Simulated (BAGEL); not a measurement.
**One shape, several levels: singlet BHBr+**

Aim: a comparison of 6 runs (HF/6-31G*, B3LYP/6-31G*, PBE0/def2-TZVPPD, CASPT2(10,9)/6-31G*, RI-MP2/def2-TZVPPD, FCI/STO-3G) of singlet BHBr+. 

Program for the calculation: BAGEL 1.2.2.

24 further runs of the same task are left out: 24 set aside as unsound or not needed.

### 1 The system as given

The species is BHBr+ (3 atoms), meant as a singlet with charge +1. SMILES of the parent species: `[BH]Br`. The coordinates come from a PBE0-D4/def2-TZVP relaxation. That shape belongs to the parent species and isn't relaxed for this state.

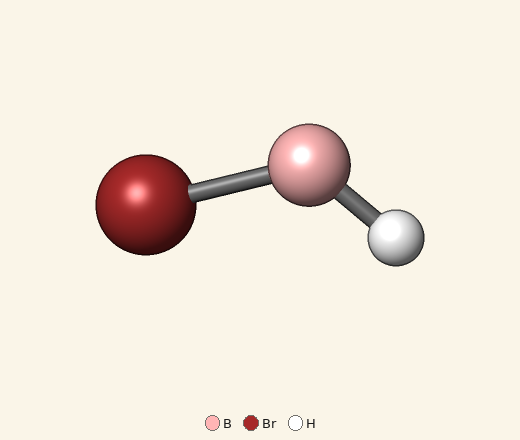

The structure, seen from a chosen angle (boron pink, bromine red, hydrogen white).

### 2 The energy at HF/6-31G(d) (density fitting with qzvpp-jkfit, spherical functions) (run 1)

Contents of input.json:

```json
{ "bagel" : [

{
  "title" : "molecule",
  "basis" : "6-31gs.json",
  "df_basis" : "qzvpp-jkfit",
  "angstrom" : true,
  "geometry" : [
    { "atom" : "B", "xyz" : [      -0.094500,      -0.523000,      -0.115700 ] },
    { "atom" : "Br", "xyz" : [       1.181000,       0.563200,       0.709800 ] },
    { "atom" : "H", "xyz" : [      -1.097400,      -0.105000,      -0.607300 ] }
  ]
},

{
  "title" : "hf",
  "charge" : 1
},

{
  "title" : "print",
  "file" : "orbitals.molden",
  "orbitals" : true
}

]}
```

The basis set 6-31G* is read from a file made from the Basis Set Exchange's data (not shown).

On the command line:

```sh
$ BAGEL_NUM_THREADS=1 BAGEL input.json > input.out
```

Standard output:

```text
* using 1 threads per process

  ===============================================================
  ===============================================================

  *** Geometry ***

  { "atom" : "B", "xyz" : [     -0.178579,     -0.988327,     -0.218641 ] },
  { "atom" : "Br", "xyz" : [      2.231767,      1.064294,      1.341328 ] },
  { "atom" : "H", "xyz" : [     -2.073785,     -0.198421,     -1.147631 ] },

  Number of auxiliary basis functions:      359

  Since a DF basis is specified, we compute 2- and 3-index integrals:
    o Being stored without compression. Storage requirement is 0.007 GB

  Number of basis functions:       48
  Number of electrons      :       41

    * METHOD: MOLECULE                             0.18

  *** RHF ***

  === Nuclear Repulsion ===
    58.6237283535

      * DIIS with orbital gradients will be used.

  === RHF iteration (6-31gs.json) ===
      0      -2596.94297516          0.01458080           0.03
      1      -2596.99460464          0.00803982           0.03
      2      -2597.01013713          0.00202444           0.02
      3      -2597.01136166          0.00061048           0.02
      4      -2597.01144871          0.00017767           0.02
      5      -2597.01147143          0.00006417           0.02
      6      -2597.01147485          0.00002097           0.02
      7      -2597.01147519          0.00000510           0.02
      8      -2597.01147521          0.00000187           0.02
      9      -2597.01147521          0.00000076           0.02
     10      -2597.01147521          0.00000026           0.02
     11      -2597.01147521          0.00000010           0.02
     12      -2597.01147521          0.00000003           0.02
     13      -2597.01147521          0.00000001           0.02
     14      -2597.01147521          0.00000001           0.02
    * SCF iteration converged.

    * Permanent dipole moment:
           (    1.407075,     1.284402,     0.921321) a.u.

    * METHOD: HF                                   0.55

    * METHOD: PRINT                                0.01

  ===============================================================
```

Run time: 0.98 s. Hardware: 1 thread of Intel Xeon Platinum 8259CL at 2.50GHz (Skylake/Cascade Lake), shared host.

### 3 The energy at B3LYP/6-31G(d) (density fitting with qzvpp-jkfit, spherical functions) (run 2)

Contents of dft.json:

```json
{ "bagel" : [

{
  "title" : "molecule",
  "basis" : "6-31gs.json",
  "df_basis" : "qzvpp-jkfit",
  "angstrom" : true,
  "geometry" : [
    { "atom" : "B", "xyz" : [      -0.094500,      -0.523000,      -0.115700 ] },
    { "atom" : "Br", "xyz" : [       1.181000,       0.563200,       0.709800 ] },
    { "atom" : "H", "xyz" : [      -1.097400,      -0.105000,      -0.607300 ] }
  ]
},

{ "title" : "ks", "xc_func" : "b3lyp", "charge" : 1 },

{ "title" : "print", "file" : "orbitals.molden", "orbitals" : true }

]}
```

The basis set 6-31G* is read from a file made from the Basis Set Exchange's data (not shown).

On the command line:

```sh
$ BAGEL_NUM_THREADS=1 BAGEL dft.json > dft.out
```

Standard output:

```text
* using 1 threads per process

  ===============================================================
  ===============================================================

  *** Geometry ***

  { "atom" : "B", "xyz" : [     -0.178579,     -0.988327,     -0.218641 ] },
  { "atom" : "Br", "xyz" : [      2.231767,      1.064294,      1.341328 ] },
  { "atom" : "H", "xyz" : [     -2.073785,     -0.198421,     -1.147631 ] },

  Number of auxiliary basis functions:      359

  Since a DF basis is specified, we compute 2- and 3-index integrals:
    o Being stored without compression. Storage requirement is 0.007 GB

  Number of basis functions:       48
  Number of electrons      :       41

    * METHOD: MOLECULE                             0.16

  *** Kohn-Sham DFT ***

    * Removing 3436 points whose weight is below 1.00e-10
    * Grid points: 41282

  === Nuclear Repulsion ===
    58.6237283535

       - DIIS with orbital gradients will be used.

  === KS iteration (b3lyp / 6-31gs.json) ===
      0      -2502.42330601          0.18575319           0.13
      1      -2263.76841999          0.60270132           0.11
      2      -2506.68438946          0.23138499           0.11
      3      -2465.53414907          0.40775728           0.12
      4      -2592.22443269          0.16077008           0.15
      5      -2598.28055380          0.05432458           0.15
      6      -2596.65618773          0.09372502           0.13
      7      -2598.90137137          0.01687149           0.11
      8      -2598.94752593          0.00410226           0.11
      9      -2598.94894115          0.00137487           0.11
     10      -2598.94937363          0.00038110           0.13
     11      -2598.94940613          0.00010760           0.11
     12      -2598.94940916          0.00001090           0.15
     13      -2598.94940918          0.00000358           0.14
     14      -2598.94940919          0.00000077           0.12
     15      -2598.94940919          0.00000009           0.11
     16      -2598.94940919          0.00000007           0.11
     17      -2598.94940919          0.00000002           0.12
     18      -2598.94940919          0.00000001           0.11
    * SCF iteration converged.

    * Permanent dipole moment:
           (    1.165325,     1.004925,     0.755749) a.u.

    * METHOD: KS                                   2.47

    * METHOD: PRINT                                0.01

  ===============================================================
```

It took 2.9 s on 1 thread of Intel Xeon Platinum 8259CL at 2.50GHz (Skylake/Cascade Lake), shared host; peak memory 0.14 GiB.

Runs 3 to 5 aren't shown in full; the table further down has their settings and results.

### 4 The energy at FCI/STO-3G (density fitting with qzvpp-jkfit) (run 6)

Contents of input.json:

```json
{ "bagel": [

{
  "title": "molecule",
  "basis": "sto-3g",
  "df_basis": "qzvpp-jkfit",
  "angstrom": "true",
  "geometry": [
    { "atom": "B", "xyz": [   -0.094500,   -0.523000,   -0.115700 ] },
    { "atom": "Br", "xyz": [    1.181000,    0.563200,    0.709800 ] },
    { "atom": "H", "xyz": [   -1.097400,   -0.105000,   -0.607300 ] }
  ]
},
{
  "title": "hf",
  "charge": 1
},
{
  "title": "fci",
  "nstate": 1,
  "charge": 1,
  "ncore": 10
}

]}
```

On the command line:

```sh
$ BAGEL_NUM_THREADS=1 BAGEL input.json > input.out
```

Standard output:

```text
* using 1 threads per process

  ===============================================================
  ===============================================================

  *** Geometry ***

  { "atom" : "B", "xyz" : [     -0.178579,     -0.988327,     -0.218641 ] },
  { "atom" : "Br", "xyz" : [      2.231767,      1.064294,      1.341328 ] },
  { "atom" : "H", "xyz" : [     -2.073785,     -0.198421,     -1.147631 ] },

  Number of auxiliary basis functions:      359

  Since a DF basis is specified, we compute 2- and 3-index integrals:
    o Being stored without compression. Storage requirement is 0.002 GB

  Number of basis functions:       24
  Number of electrons      :       41

    * METHOD: MOLECULE                             0.11

  *** RHF ***

  === Nuclear Repulsion ===
    58.6237283535

      * DIIS with orbital gradients will be used.

  === RHF iteration (sto-3g) ===
      0      -2569.19259965          0.02063512           0.01
      1      -2569.25882978          0.01707940           0.01
      2      -2569.30907758          0.00184441           0.01
      3      -2569.31022361          0.00037392           0.01
      4      -2569.31027719          0.00016990           0.01
      5      -2569.31029302          0.00002295           0.01
      6      -2569.31029323          0.00000347           0.01
      7      -2569.31029323          0.00000111           0.01
      8      -2569.31029323          0.00000026           0.01
      9      -2569.31029323          0.00000009           0.01
     10      -2569.31029323          0.00000003           0.01
     11      -2569.31029323          0.00000001           0.01
     12      -2569.31029323          0.00000000           0.01
    * SCF iteration converged.

    * Permanent dipole moment:
           (    1.398539,     1.444362,     0.936498) a.u.

    * METHOD: HF                                   0.22

  ---------------------------
        FCI calculation
  ---------------------------

  Performs exactly the same way as Knowles & Handy 1984 CPL

  o alpha-beta strings
      length:          2002
  o size of the space
      determinant space:  1002001
      spin-adapted space: 273273

  o single displacement lists (alpha)
      length:         50050
  o single displacement lists (beta)
      length:         50050

     guess   0:   closed 1111111111....       open ..............

  === FCI iteration ===

      0  0     -2569.31029323     3.26e-04      3.29
      1  0     -2569.37740213     1.88e-04      3.25
      2  0     -2569.39488739     8.64e-05      3.28
      3  0     -2569.39958533     4.89e-05      3.31
      4  0     -2569.40048352     2.36e-05      3.23
      5  0     -2569.40074098     9.91e-06      3.25
      6  0     -2569.40077796     5.43e-06      3.24
      7  0     -2569.40079103     2.63e-06      3.29
      8  0     -2569.40079394     1.48e-06      3.23
      9  0     -2569.40079479     7.14e-07      3.30
     10  0     -2569.40079500     3.53e-07      3.25
     11  0     -2569.40079504     1.41e-07      3.29
     12  0     -2569.40079505     6.14e-08      3.34
     13  0     -2569.40079505     2.45e-08      3.28
     14  0     -2569.40079505     1.06e-08      3.26
     15  0     -2569.40079505     4.77e-09      3.29
     16  0     -2569.40079505     2.20e-09      3.40
     17  0     -2569.40079505     9.98e-10      3.27
     18  0     -2569.40079505     4.37e-10      3.26
     19  0     -2569.40079505     1.94e-10      3.31
    ** throwing out 1 trial vectors **
     20  0 *   -2569.40079505     8.79e-11      2.96

     * ci vector, state   0, <S^2> = 0.0000
       2222222222....    -0.9384555334
       222222222ba...    -0.1073217857
       222222222ab...    -0.1073217857
       222222222.2...     0.1033155757
       22222222.2.2..     0.0676126751
       22222222a2.b..     0.0633003421
       22222222b2.a..     0.0633003421
       22222222abab..    -0.0598491538
       22222222baba..    -0.0598491538
       222222.222...2     0.0549294092

    * METHOD: FCI                                 69.70

  ===============================================================
```

Run time: 71 s. Hardware: 1 thread of Intel Xeon Platinum 8259CL at 2.50GHz (Skylake/Cascade Lake), shared host; peak memory 2 GiB.

### 5 All runs side by side

```csv
run,level,iteration cap,active rule,energy (Eh),wall time
1,"HF/6-31G* (density fitting with qzvpp-jkfit, spherical functions)",–,–,-2597.011475,0.98 s
2,"B3LYP/6-31G* (density fitting with qzvpp-jkfit, spherical functions)",–,–,-2598.949409,2.9 s
3,PBE0/def2-TZVPPD (density fitting with qzvpp-jkfit),–,–,-2598.896953,6.3 s
4,"CASPT2(10,9)/6-31G* (density fitting with qzvpp-jkfit, spherical functions)",200,valence,-2597.341357,16 s
5,RI-MP2/def2-TZVPPD (density fitting with qzvpp-jkfit),–,–,-2597.689436,2 s
6,FCI/STO-3G (density fitting with qzvpp-jkfit),–,–,-2569.400795,71 s
```

### 6 Summary of results

| quantity | value |
| --- | --- |
| run 6: total energy | -2569.40080 Eh |

**Reading.** Over runs 1, 2, 3 the HOMO–LUMO gap runs from 4.99 eV (B3LYP/6-31G*) to 11.66 eV (HF/6-31G*). Exact exchange widens orbital gaps. Totals of different functionals can't be ranked against each other. In run 6 the basis is minimal, so the values are rough. All runs together took 98 s, the longest 71 s.
